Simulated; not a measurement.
# Al(111) with 4 layers of random Al-Ru, 2x2: scattering by chemical disorder, part 2 of 2

Aim: the residual resistivity of a random alloy, from Al(111) with 4 layers of random Al-Ru, 2x2 and longer regions.

unnamed code; plane-wave DFT, PBE, PAW files; ballistic transport by layer matching (Landauer), zero bias; PAW set soft_1.

So far. Step 3 (With 8 alloy layers): Over the solved energies the transmission per spin lies between 1.37 and 1.38, out of 5.49 channels of the lead on average (up to 5.59).

### Step 4. With 12 alloy layers

System of this step: Al(111) with 12 layers of random Al-Ru, 2x2. The cell holds 72 atoms: 60 Al and 12 Ru. Its edges and angles: a = 5.725 Å, b = 5.725 Å, c = 42.068 Å, α = 90.0°, β = 90.0°, γ = 120.0°. It derives from Al. Regions: lead, 24 atoms (24 Al); scattering region, 48 atoms (36 Al and 12 Ru). The structure is stacked along c, and the current runs across the ab planes.

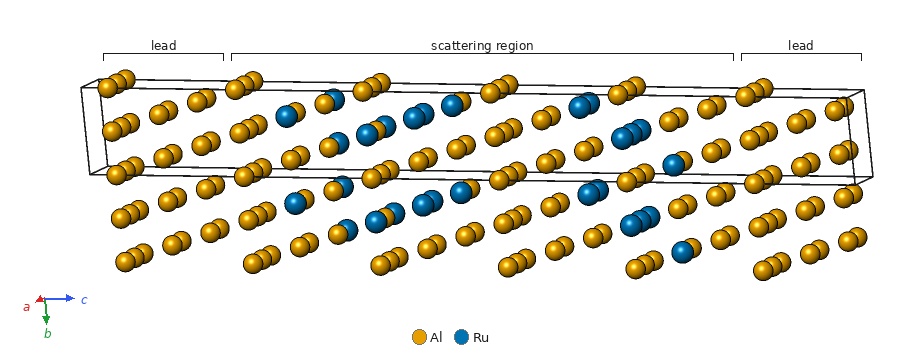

The cell of this step (aluminium orange, ruthenium blue). 1×2×1 cells are drawn. Some periodic images of atoms are drawn too.

input.yaml reads:

```yaml
crystal:
  lattice:
    - [5.7246940741, 0.0, 0.0]
    - [-2.862347037, 4.957730497, 0.0]
    - [0.0, 0.0, 42.0677382451]
  atoms:
    - { symbol: Al, position: [0.0, 0.0, 0.0277777778] }
    - { symbol: Al, position: [0.0, 0.5, 0.0277777778] }
    - { symbol: Al, position: [0.5, 0.0, 0.0277777778] }
    - { symbol: Al, position: [0.5, 0.5, 0.0277777778] }
    - { symbol: Al, position: [0.1666666667, 0.3333333333, 0.0833333333] }
    - { symbol: Al, position: [0.1666666667, 0.8333333333, 0.0833333333] }
    - { symbol: Al, position: [0.6666666667, 0.3333333333, 0.0833333333] }
    - { symbol: Al, position: [0.6666666667, 0.8333333333, 0.0833333333] }
    - { symbol: Al, position: [0.3333333333, 0.1666666667, 0.1388888889] }
    - { symbol: Al, position: [0.3333333333, 0.6666666667, 0.1388888889] }
    - { symbol: Al, position: [0.8333333333, 0.1666666667, 0.1388888889] }
    - { symbol: Al, position: [0.8333333333, 0.6666666667, 0.1388888889] }
    - { symbol: Al, position: [0.0, 0.0, 0.1944444444] }
    - { symbol: Al, position: [0.0, 0.5, 0.1944444444] }
    - { symbol: Al, position: [0.5, 0.0, 0.1944444444] }
    - { symbol: Al, position: [0.5, 0.5, 0.1944444444] }
    - { symbol: Al, position: [0.1666666667, 0.3333333333, 0.25] }
    - { symbol: Al, position: [0.1666666667, 0.8333333333, 0.25] }
    - { symbol: Ru, position: [0.6666666667, 0.3333333333, 0.25] }
    - { symbol: Al, position: [0.6666666667, 0.8333333333, 0.25] }
    - { symbol: Ru, position: [0.3333333333, 0.1666666667, 0.3055555556] }
    - { symbol: Ru, position: [0.3333333333, 0.6666666667, 0.3055555556] }
    - { symbol: Al, position: [0.8333333333, 0.1666666667, 0.3055555556] }
    - { symbol: Al, position: [0.8333333333, 0.6666666667, 0.3055555556] }
    - { symbol: Al, position: [0.0, 0.0, 0.3611111111] }
    - { symbol: Ru, position: [0.0, 0.5, 0.3611111111] }
    - { symbol: Al, position: [0.5, 0.0, 0.3611111111] }
    - { symbol: Al, position: [0.5, 0.5, 0.3611111111] }
    - { symbol: Ru, position: [0.1666666667, 0.3333333333, 0.4166666667] }
    - { symbol: Al, position: [0.1666666667, 0.8333333333, 0.4166666667] }
    - { symbol: Ru, position: [0.6666666667, 0.3333333333, 0.4166666667] }
    - { symbol: Al, position: [0.6666666667, 0.8333333333, 0.4166666667] }
    - { symbol: Al, position: [0.3333333333, 0.1666666667, 0.4722222222] }
    - { symbol: Al, position: [0.3333333333, 0.6666666667, 0.4722222222] }
    - { symbol: Ru, position: [0.8333333333, 0.1666666667, 0.4722222222] }
    - { symbol: Al, position: [0.8333333333, 0.6666666667, 0.4722222222] }
    - { symbol: Al, position: [0.0, 0.0, 0.5277777778] }
    - { symbol: Al, position: [0.0, 0.5, 0.5277777778] }
    - { symbol: Al, position: [0.5, 0.0, 0.5277777778] }
    - { symbol: Al, position: [0.5, 0.5, 0.5277777778] }
    - { symbol: Al, position: [0.1666666667, 0.3333333333, 0.5833333333] }
    - { symbol: Al, position: [0.1666666667, 0.8333333333, 0.5833333333] }
    - { symbol: Al, position: [0.6666666667, 0.3333333333, 0.5833333333] }
    - { symbol: Al, position: [0.6666666667, 0.8333333333, 0.5833333333] }
    - { symbol: Ru, position: [0.3333333333, 0.1666666667, 0.6388888889] }
    - { symbol: Al, position: [0.3333333333, 0.6666666667, 0.6388888889] }
    - { symbol: Ru, position: [0.8333333333, 0.1666666667, 0.6388888889] }
    - { symbol: Al, position: [0.8333333333, 0.6666666667, 0.6388888889] }
    - { symbol: Al, position: [0.0, 0.0, 0.6944444444] }
    - { symbol: Ru, position: [0.0, 0.5, 0.6944444444] }
    - { symbol: Al, position: [0.5, 0.0, 0.6944444444] }
    - { symbol: Ru, position: [0.5, 0.5, 0.6944444444] }
    - { symbol: Al, position: [0.1666666667, 0.3333333333, 0.75] }
    - { symbol: Al, position: [0.1666666667, 0.8333333333, 0.75] }
    - { symbol: Al, position: [0.6666666667, 0.3333333333, 0.75] }
    - { symbol: Ru, position: [0.6666666667, 0.8333333333, 0.75] }
    - { symbol: Al, position: [0.3333333333, 0.1666666667, 0.8055555556] }
    - { symbol: Al, position: [0.3333333333, 0.6666666667, 0.8055555556] }
    - { symbol: Al, position: [0.8333333333, 0.1666666667, 0.8055555556] }
    - { symbol: Al, position: [0.8333333333, 0.6666666667, 0.8055555556] }
    - { symbol: Al, position: [0.0, 0.0, 0.8611111111] }
    - { symbol: Al, position: [0.0, 0.5, 0.8611111111] }
    - { symbol: Al, position: [0.5, 0.0, 0.8611111111] }
    - { symbol: Al, position: [0.5, 0.5, 0.8611111111] }
    - { symbol: Al, position: [0.1666666667, 0.3333333333, 0.9166666667] }
    - { symbol: Al, position: [0.1666666667, 0.8333333333, 0.9166666667] }
    - { symbol: Al, position: [0.6666666667, 0.3333333333, 0.9166666667] }
    - { symbol: Al, position: [0.6666666667, 0.8333333333, 0.9166666667] }
    - { symbol: Al, position: [0.3333333333, 0.1666666667, 0.9722222222] }
    - { symbol: Al, position: [0.3333333333, 0.6666666667, 0.9722222222] }
    - { symbol: Al, position: [0.8333333333, 0.1666666667, 0.9722222222] }
    - { symbol: Al, position: [0.8333333333, 0.6666666667, 0.9722222222] }
kpoints:
  mp_grid: { grid: [5, 5, 1] }
hamiltonian:
  xc: pbe
  pseudopotentials: { kind: paw, paw: { folder: soft_1 } }
scf:
  occupations: { method: fermi_dirac, width: 0.1 }
output:
  transmission:
    leads: [[0, 4]]
    kmesh: [10, 10]
    e_range: [-0.05, 0.05]
    de: 0.05
  write_potential: true
  write_density: true
  volumetric_format: npy
```

The run is started by

```
dft run input.yaml --threads 4 --pin off --max-ram 15360MiB --backend cpu --events-out ev --progress --plain --runs-dir out
```

Numbers of over 12 decimals in the logs are rounded to 6 here.

Output:

```text
[...]
Crystal: 72 atoms, lattice volume = 1193.945 Å³
Basis set: ecut = 420 eV, 23469 PW (Γ)
Bands: 258, of which v1, the nominal top of the filled ones, is band 186 counted from 1 (185 counted from 0)
Symmetry: 1 space group operations
[...]
k-points: 13 of 25 (time reversal used)
[...]
SCF iter   1: F=—  HF=-102850.440016 eV  |F-HF|=—  |Δ(HF+E_count)|=         —  Δρ=1.42e-1  dr2=2.43e3  ethr=3.10e-3  ⟨swp⟩=6.5  Hψ=14100  notcnv=0  defer=14
[...]
SCF iter  11: F=-102802.347290 eV  HF=-102802.347290 eV  |F-HF|=2.24e-8  |Δ(HF+E_count)|=   2.83e-8  Δρ=8.41e-7  dr2=2.46e-8  ethr=2.69e-11  ⟨swp⟩=12.7  Hψ=11432  notcnv=0
SCF 1 converged in 11 iterations: F = -102802.347290 eV  dr2 = 2.46e-8
[...]
transmission: 336 of 3328 steps passed
transmission: 666 of 3328 steps passed
[...]
transmission: 3328 of 3328 steps passed
SCF converged after 11 iterations
Free energy (F): -102802.347290 eV
[...]
Internal energy: -102800.874410 eV  (E = F + TS)
E sigma→0 (E₀):  -102801.610850 eV
Entropy (-TS):   -1.472880 eV (-20.457 meV/atom)
Fermi energy:    9.515024 eV
[...]
--- Band table (eV; the first three rows and the last of 13) ---
  k-point 0: bands = [... 182 lower, 9.1525, 9.2073, 9.2401, 9.2628, 9.2947, 9.3353, 9.3606, 9.3788, ... 68 higher]
  k-point 1: bands = [... 182 lower, 9.1941, 9.2099, 9.2902, 9.3243, 9.3372, 9.3794, 9.4578, 9.4859, ... 68 higher]
  k-point 2: bands = [... 182 lower, 9.5248, 9.5584, 9.5647, 9.5799, 9.6886, 9.7316, 9.7440, 9.7814, ... 68 higher]
  k-point 12: bands = [... 182 lower, 9.3305, 9.3700, 9.4173, 9.5070, 9.5649, 9.5949, 9.6064, 9.6509, ... 68 higher]
--- Transmission ---
  basis      : 253 plane waves across, 64 finite elements along
  points     : 52, standing for a mesh of 10 x 10
[...]
channels       : 5.530000e0 a spin
[...]
junction   : crystal 0 to crystal 0, 0.70 to 40.43 Å
    transmission   : 9.269361e-1 a spin
[...]
```

Wall time 14 min (4 threads of Arm Neoverse V1, shared host); peak memory 6.7 GiB; 49 min of CPU time.

This step gave:

| Item | Value |
| --- | --- |
| free energy | -102802.3473 eV |
| energy at zero smearing | -102801.6108 eV |
| Fermi energy | 9.515 eV |
| transmission per spin nearest the Fermi level | 0.9269 |
| open channels per spin nearest the Fermi level | 5.53 |
| step of the lead's potential | 18.8 meV |

Per spin. Table of transmission, zone mean by energy, zero at the Fermi level:

```csv
energy (eV),"transmission, zone mean"
-0.0500,0.813
0.0000,0.927
0.0500,0.919
```

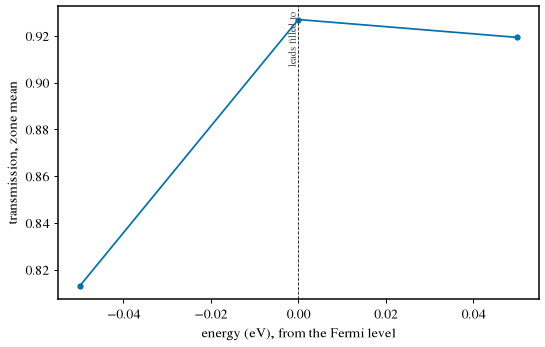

Transmission, zone mean against energy.

Over the solved energies the transmission per spin lies between 0.813 and 0.927, out of 5.47 channels of the lead on average (up to 5.59).

### Step 5. The fit

This step: plane-wave DFT, PBE, PAW files; ballistic transport by layer matching (Landauer), zero bias; residual resistivity from the slope of the area resistance, atoms on the host's lattice; PAW set soft_1.

Numbers from this step:

| Item | Value |
| --- | --- |
| resistivity | 125.4 µΩ cm |
| intercept | -0.1546 fΩ m² |
| scatter about the fit | 0.1412 fΩ m² |

Resistance, by row:

```csv
run,length (Å),T,channels N,RA (fΩ m²)
n4,9.348,2.05,5.477,1.118
n8,18.7,1.378,5.49,1.991
n12,28.05,0.8864,5.47,3.463
```

Table of area resistance by length of the alloy:

```csv
length of the alloy (Å),area resistance (fΩ m²)
9.35,1.12
18.70,1.99
28.05,3.46
```

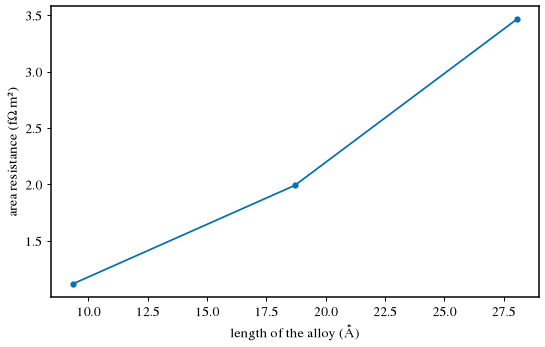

Area resistance, plotted against length of the alloy.

The area resistance goes from 1.1 to 3.5 fΩ m² between 9.3 and 28.0 Å, a slope of 125 µΩ cm.

By hand from the end points: (3.463 − 1.118) fΩ m² / (28.05 − 9.35) Å = 125 µΩ cm, since 1 fΩ m² per Å is 1000 µΩ cm.

### Step 6. What came out

- resistivity from the slope: 125 µΩ cm
- area resistance over 9.35 Å: 1.12 fΩ m²
- area resistance over 18.7 Å: 1.99 fΩ m²
- area resistance over 28.0 Å: 3.46 fΩ m²

The slope gives 125 µΩ cm. The points scatter by 0.14 fΩ m² about the line, with one random draw a length in a 2x2 cell, so the slope is a rough value. Read with a model of isotropic scattering on a spherical Fermi surface and the lead's 1.5×10¹⁵ S/m², this slope means a mean free path near 4.0 Å; over these lengths the model's slope is within 3 % of its bulk resistivity, though a free path of a few ångströms strains the picture. The atoms sit on the host's lattice, so scattering by size misfit is left out. A lead's potential steps by up to 25 meV from period to period, which the log calls too much, so longer leads could move the result.

[Logs are printed without paths, hosts, clocks, repeated set-up lines and the standing remarks that a program may print on its own settings, such as how far it seeks lower states.]

[Hosts, paths, dates, database ids (printed as entryN), source tags and the programs' standing remarks are cut or masked in the printed files.]
